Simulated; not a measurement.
**Single-point calculation, with input and output: Tl2H**

- system: Tl2H (R3m, 3 atoms in the cell)
- method: DFT PBE, scalar-relativistic, plane waves, PAW, no spin polarisation

The structure was made by swapping elements on the sites of another compound; it need not be a known phase. It belongs to a series of runs on one base structure; here: 3R molybdenite type (R3m, No. 160).

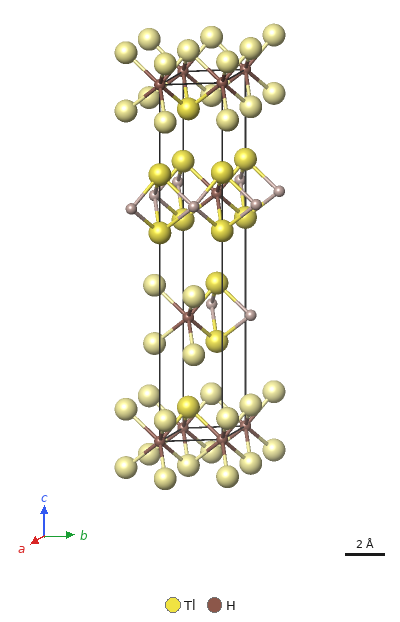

Fig. 1: The structure as given in the input (ball-and-stick view of the cell 3 times as large as that of the calculation, set on its symmetry axes, seen slightly off an axis; neighbours outside the cell are drawn fainter).

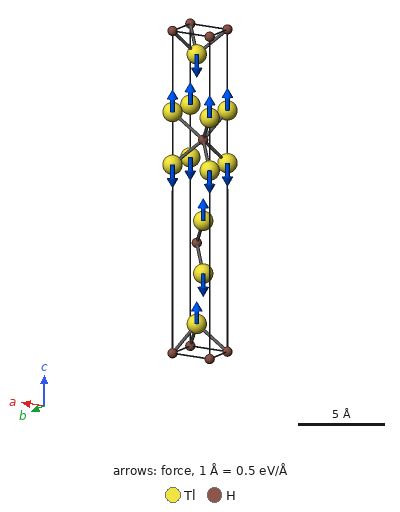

Fig. 2: Forces on the atoms as blue arrows (ball-and-stick view of the cell 3 times as large as that of the calculation, set on its symmetry axes, seen at an oblique angle); the smallest are left out. The largest act on Tl2 (0.70 eV/Å); Tl1 (0.68 eV/Å). Atoms are counted from 1 in the order of the input and aren't labelled in the picture. The geometry is not a stationary point of this energy.

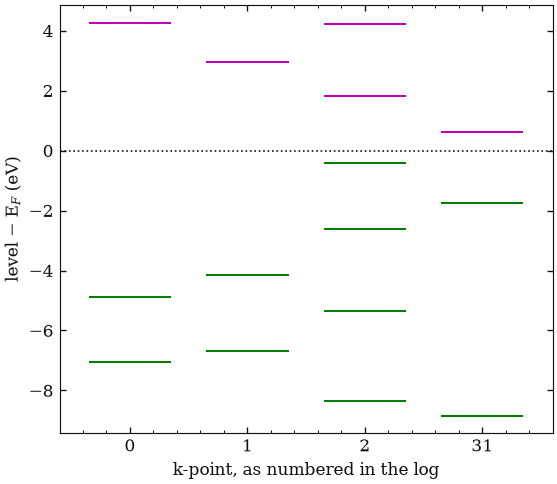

Fig. 3: Kohn–Sham levels near the Fermi level (dotted) at the few k-points that the log prints; levels within 0.02 eV of each other stand side by side. The system is metallic on the full mesh.

The input and output of the run follow.

**The input**
```yaml
crystal:
  lattice:
    - [1.6476607772, 0.9512773932, 6.3794931333]
    - [-1.6476607772, 0.9512773932, 6.3794931333]
    - [0.0, -1.9025547864, 6.3794931333]
  atoms:
    - { symbol: Tl, position: [0.7484, 0.7484, 0.7484] }
    - { symbol: Tl, position: [0.5849, 0.5849, 0.5849] }
    - { symbol: H, position: [0.0, 0.0, 0.0] }
basis:
  ecutwfc: 420
kpoints:
  mp_grid: { grid: [6, 6, 6] }
hamiltonian:
  xc: pbe
scf:
  occupations: { method: gaussian, width: 0.1 }
  lower_state_search: "off"
output:
  forces: true
  stress: true
  eigenvalues: true
```

Launched with:
```bash
dft run input.yaml --threads 1 --pin off --max-ram 2560MiB --backend cpu --events-out ev --progress --plain --runs-dir out
```

**The program's output**
```
basis.fft_grid_basis auto: the FFT boxes are laid along the combinations [[1, 0, -1], [0, 1, -1], [0, 0, 1]] of the cell's own vectors, 3.295, 3.295 and 6.657 Å long. The dense box has 24×24×45 points. Along the cell's own vectors, as sized, it would have 45×45×45, 3.52 times as many. Of the 6 symmetry operations that the crystal satisfies within crystal.symmetry.tolerance (time reversal apart; of a slab, those that keep its plane) the dense box along the cell's own vectors carries 6, and the one as laid loses 4 of those. basis.fft_grid_basis: typed keeps the cell's own vectors: state it where this run's energies or levels are differenced outside the engine with another run's, or held beside a run that keeps those vectors.
Engine: dft, aarch64-unknown-linux-gnu
Pseudopotentials: kind: paw
Pseudopotential: Tl, paw, valence charge 13, recommended cutoff 420 eV (normal), Tl.paw
Pseudopotential: H, paw, valence charge 1, recommended cutoff 420 eV (normal), H.paw
Functional definition: PBE
  parameter kappa = 0.804
  parameter beta = 0.06672455060314922
  exchange = pbe_x(kappa = kappa, mu = beta*pi^2/3)
  correlation = pbe_c(beta = beta)
Crystal: 3 atoms, lattice volume = 59.995 Å³
Basis set: ecut = 420 eV, 1185 PW (Γ), FFT grids on a1−a3, a2−a3, a3, exchange–correlation on 48×48×90 points (8 copies of the dense FFT grid, shifted against one another)
Bands: 18, of which v1, the nominal top of the filled ones, is band 14 counted from 1 (13 counted from 0)
Symmetry: 6 space group operations
Space group: R3m (ITA 160), of the structure as read, at distance tolerance 3.9e-5 Å
k-points: 32 of 216 (time reversal used)
Non-local potential: Tl, projectors of the file, l = 0: 2, l = 1: 2, l = 2: 2, l = 3: 1
Non-local potential: H, projectors of the file, l = 0: 2, l = 1: 1
PAW form: soft (Blöchl's): semilocal exchange-correlation on the pseudo side does not see the compensation charge
PAW one-centre angular grid: Tl, 590 points (default); XC on 64 Gauss nodes
PAW one-centre angular grid: H, 110 points (default); XC on 64 Gauss nodes
Initial density: superposition of atomic densities (neutral atoms: chi_scale 0, normalization atom), corrected by the library's trained network
Initial wavefunctions: pseudopotential atomic-orbital guess
Functional: x = pbe(κ = 0.804, μ = 0.2195149727645171), c = pbe(β = 0.06672455060314922)
SCF iter   1: F=—  HF=-22902.944625 eV  |F-HF|=—  |Δ(HF+E_count)|=         —  Δρ=1.35e-3  dr2=1.88e-3  ethr=1.77e-3  ⟨swp⟩=5.6  Hψ=2830  notcnv=0
preconditioner: auto → Kerker (q_TF=auto, 2.388 Å⁻¹)  [metal: Δε(μ)=0.036 eV  Ē_g=13.794 eV  σ=0.100 eV  W_gap=0.20  n_scr=16 (ndim 8)  ℏωp=24.9 eV  f_vac=0.000  D(μ)=2.20/eV (n_scr^D=22)]
SCF iter   2: F=—  HF=-22902.942547 eV  |F-HF|=—  |Δ(HF+E_count)|=   2.08e-3  Δρ=7.43e-4  dr2=5.86e-4  ethr=6.98e-6  ⟨swp⟩=2.5  Hψ=1137  notcnv=0
SCF iter   3: F=—  HF=-22902.942521 eV  |F-HF|=—  |Δ(HF+E_count)|=   2.54e-5  Δρ=1.94e-4  dr2=6.26e-5  ethr=2.17e-6  ⟨swp⟩=2.0  Hψ=614  notcnv=0
SCF iter   4: F=—  HF=-22902.942518 eV  |F-HF|=—  |Δ(HF+E_count)|=   3.29e-6  Δρ=6.97e-5  dr2=7.09e-6  ethr=2.32e-7  ⟨swp⟩=1.7  Hψ=595  notcnv=0
SCF iter   5: F=—  HF=-22902.942518 eV  |F-HF|=—  |Δ(HF+E_count)|=   1.10e-7  Δρ=1.64e-5  dr2=2.14e-7  ethr=2.63e-8  ⟨swp⟩=2.8  Hψ=935  notcnv=0
SCF iter   6: F=-22902.942518 eV  HF=-22902.942518 eV  |F-HF|=4.00e-9  |Δ(HF+E_count)|=   1.10e-7  Δρ=5.50e-6  dr2=3.58e-8  ethr=3.70e-10  ⟨swp⟩=5.9  Hψ=2234  notcnv=0
SCF 1 converged in 6 iterations: F = -22902.942518 eV  dr2 = 3.58e-8
  greatest PAW one-centre occupation: 0.963 electrons in one spin orbital (limit 2), on the Tl atom at site 0 (counted from 0), in its partial waves of l = 2
SCF converged after 6 iterations
Free energy (F): -22902.942518 eV
Harris-Foulkes:  -22902.942518 eV  (|F-HF|=4.00e-9)
Internal energy: -22902.931513 eV  (E = F + TS)
E sigma→0 (E₀):  -22902.937015 eV
Entropy (-TS):   -0.011005 eV (-3.668 meV/atom)
Fermi energy:    10.292160 eV
--- Per-component energies (eV) ---
  E_band       = 11.129269
  E_kinetic    = 682.098251
  E_local      = -1804.028513  (includes V_loc(G=0)·N_el)
  E_nonlocal   = 635.955543
  E_hartree    = 669.817346
  E_xc         = -471.418218
  E_vxc        = -297.190265  (∫ρ·V_xc dr)
  E_paw        = -20328.355105  (= ΣΔE_a)
  E_vpaw       = -545.337056  (= ΣTr[D̂ρ^β])
  E_aug_tail   = -0.000989  (compensation charges beyond the density's cutoff)
  E_ewald      = -2286.999828
  E_smearing   = -0.011005  (= −TS)
  E_closure    = 0.000000  (closes the sum)
  Σ components = -22902.942518   (vs F -22902.942518, Δ=0.00e0)
--- Forces (eV/Å), atoms counted from 1 ---
  atom   1  Tl     0.00000000    -0.00000000     0.67638540
  atom   2  Tl    -0.00000000    -0.00000000    -0.70114980
  atom   3  H      0.00000000    -0.00000000     0.02476915
  max |Σ_I F_I| component: 4.76e-6 eV/Å
--- Stress (GPa, compression-positive) ---
        7.549174       0.000000      -0.000000
        0.000000       7.549174       0.000000
       -0.000000      -0.000000       5.181599
  P = ⅓ Tr σ = 6.7600 GPa (67.600 kbar)
--- Band table (eV; the first three rows and the last of 32) ---
  k-point 0: bands = ["-1.9465", "-1.6947", "-1.5770", "-1.5770", "-1.5437", "-1.5437", "-1.2224", "-1.2224", "-1.0976", "-1.0976", "-0.5470", "3.2384", "5.3963", "14.5530", "16.0660", "19.9814", "19.9814", "20.8137"]
  k-point 1: bands = ["-1.8631", "-1.6642", "-1.6352", "-1.4582", "-1.4269", "-1.4072", "-1.3941", "-1.2417", "-1.1702", "-1.1222", "0.0703", "3.5971", "6.1458", "13.2323", "16.3863", "16.6628", "17.7463", "18.3887"]
  k-point 2: bands = ["-1.8966", "-1.8207", "-1.7316", "-1.6163", "-1.3100", "-1.2874", "-1.1779", "-1.1019", "-1.0716", "-1.0563", "1.9258", "4.9485", "7.6849", "9.8787", "12.1173", "14.5122", "16.5879", "17.3412"]
  k-point 31: bands = ["-1.9545", "-1.6563", "-1.5838", "-1.5838", "-1.5370", "-1.5370", "-1.2706", "-1.2706", "-1.0470", "-1.0470", "-0.0291", "1.4344", "8.5411", "10.9282", "16.5422", "19.4688", "19.4688", "22.0735"]
```

**Summary**

```json
{"quantity": "outcome", "value": "converged"}
{"quantity": "space group (tolerance 0.01 Å)", "value": "R3m (160)"}
{"quantity": "electrons treated", "value": "27"}
{"quantity": "free energy", "value": "−22902.9425 eV"}
{"quantity": "Fermi energy", "value": "10.292 eV"}
{"quantity": "gap on the k-point mesh", "value": "none (metallic)"}
{"quantity": "pressure", "value": "6.76 GPa"}
{"quantity": "largest force (length of the vector)", "value": "0.701 eV/Å"}
{"quantity": "hardware", "value": "1 thread of Arm Neoverse V1, 24 GiB of memory available, shared host"}
{"quantity": "wall time", "value": "2.8 s"}
{"quantity": "peak memory", "value": "0.32 GiB"}
```

**Remarks**

Spin–orbit coupling is left out, which matters for Tl. The cell is under a pressure of 6.8 GPa at this level, so it is not at its equilibrium volume.
